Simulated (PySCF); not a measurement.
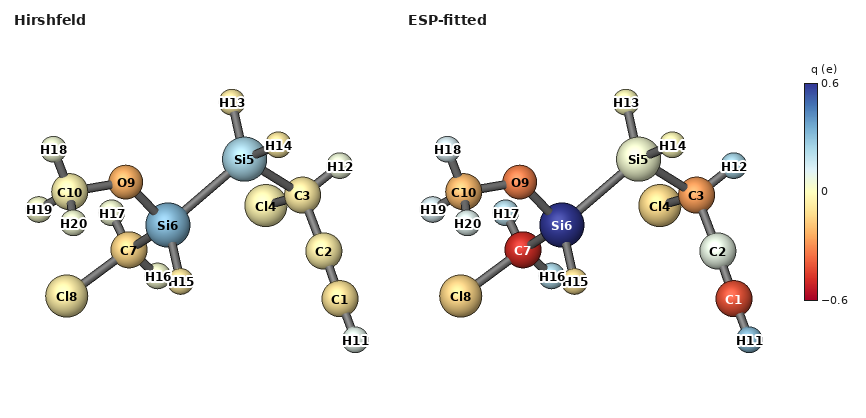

Atomic charges of one calculation by 2 schemes, on one colour scale. The geometry was computed by an optimisation with GFN2-xTB. No frequency run is at hand to confirm it as a minimum. Computed with PBE0/pcSseg-1 (PySCF 2.14.0).

Question: Which scheme gives the most polar picture (largest mean size of the charges)?

Answer: The ESP-fitted charges are the largest in size here.

Question: On which atom do the schemes disagree most?

Answer: On C7 (from −0.48 to −0.14 e).

List the charges (e), one line for each set of equivalent atoms.

```
atom  Hirshfeld  ESP-fitted
  C1      −0.10       −0.41
  C2      −0.05        0.08
  C3      −0.07       −0.27
 Cl4      −0.04       −0.12
 Si5       0.24        0.04
 Si6       0.33        0.59
  C7      −0.14       −0.48
 Cl8      −0.06       −0.14
  O9      −0.23       −0.32
 C10      −0.03       −0.20
 H11       0.10        0.31
 H12       0.06        0.25
 H13      −0.07       −0.01
 H14      −0.07       −0.01
 H15      −0.08       −0.10
 H16       0.04        0.23
 H17       0.04        0.21
 H18       0.05        0.12
 H19       0.03        0.12
 H20       0.04        0.11
```

The geometry is semi-empirical. Around Si such bond lengths and angles can be off by a tenth of an ångström or more and by several degrees, and values that hang on the shape move with them.

The PBE0/pcSseg-1 NMR shielding run behind this (20 atoms in its input) needed 2.1 min on one thread of Arm Neoverse N1, with a peak memory of 1.2 GiB. The host was shared with other jobs, which can slow a run.
